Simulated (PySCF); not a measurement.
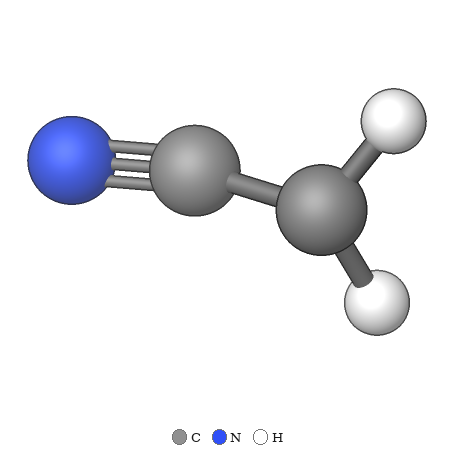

The species has charge −1 and is a spin singlet. Geometry: a frame of a GFN2-xTB molecular-dynamics simulation, not a minimum. Method: PBE0/def2-SVPD, gas phase (PySCF 2.14.0).

**Give the mean static polarisability at this level.**

42.9 bohr³.

Timing: the TDDFT PBE0/def2-SVPD run behind this (5 atoms in its input) took 1.8 s of wall time on one thread of Arm Neoverse V2, with a peak memory of 0.33 GiB. The host was shared with other jobs, which can slow a run.
